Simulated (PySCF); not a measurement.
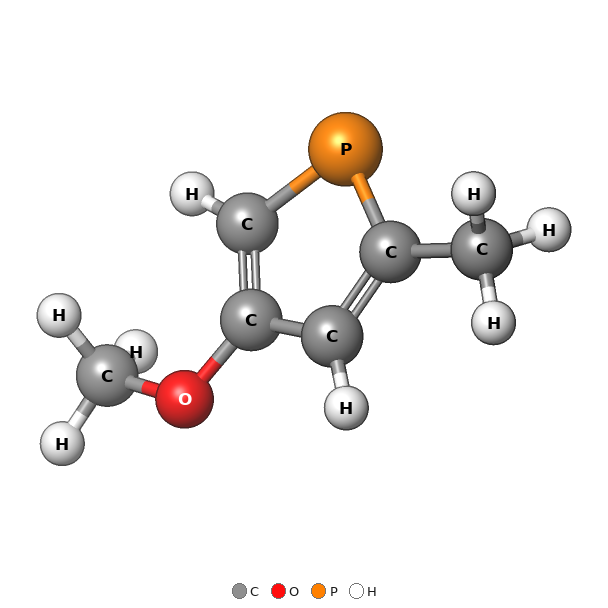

Charge −1, singlet. The computed structure is the end point of a GFN2-xTB optimisation. No frequency run is at hand to confirm it as a minimum. Properties computed with CAM-B3LYP/def2-SVPD, gas phase (PySCF 2.14.0).

Estimate the mean static polarisability.

112.2 bohr³.

Estimate the HOMO energy (Kohn–Sham orbital).

−1.20 eV.

The geometry is semi-empirical. Around P such bond lengths and angles can be off by a tenth of an ångström or more and by several degrees, and values that hang on the shape move with them.

Run time: the TDDFT CAM-B3LYP/def2-SVPD run behind this (16 atoms in its input) took 2 min (wall time) on one thread (processor not recorded).
